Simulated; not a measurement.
```csv
atom,x (Å),y (Å),z (Å)
B,0.0242,-0.1023,-0.2618
H,0.0439,-0.5060,0.8783
N,1.2626,0.0798,-0.9365
H,2.1504,-0.1180,-0.4878
H,1.3589,0.4144,-1.8925
N,-1.2360,0.1694,-0.8616
H,-2.1075,0.0320,-0.3611
H,-1.3652,0.5100,-1.8115
H,-0.1313,-0.4793,3.8645
```

Level of theory: UKS PBE/6-31G* in the program.

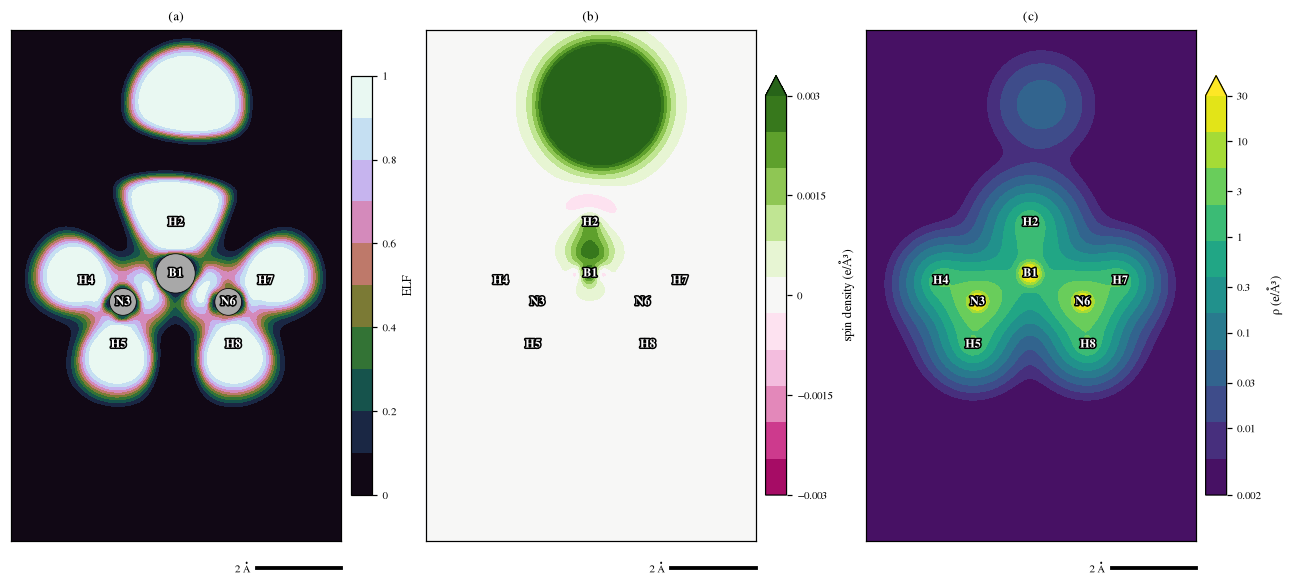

BH5N2···H (doublet). (a) electron localisation function; (b) spin density (α minus β); (c) total electron density on the plane of atoms B1, N3 and H4. Grey discs cover the atomic cores in the ELF map.

### Describe what can be read from this map.

- The plane passes through B, H and N nuclei.
- B–N (1.42 Å): ρ at the midpoint is about 1.8 e/Å³; the ELF peaks at about 0.95 between the atoms (a short, strongly polar bond).
- N–H (1.01 Å): ρ is about 2.8 e/Å³ halfway; the ELF climbs to about 1 towards the hydrogen, as it does in any bond to H (a covalent bond by its length).
- B–H (1.21 Å): ρ at the midpoint is about 1.2 e/Å³; the ELF climbs to about 1 towards the hydrogen: a covalent bond by its length.
- The unpaired spin (1 electron) lies mostly on H9 (about 1.0), in electrons by Hirshfeld's partition.

Timing: the PBE/6-31G* relaxation behind this (9 atoms in its input) needed 20 s (wall time) on one thread of Arm Neoverse V2, with a peak memory of 0.13 GiB. Launch command: `dft run input.yaml --threads 1 --pin off --max-ram 2048MiB --backend cpu --events-out ev --progress --plain --runs-dir out`. The host was shared, so the time is rough. The program was a development build.
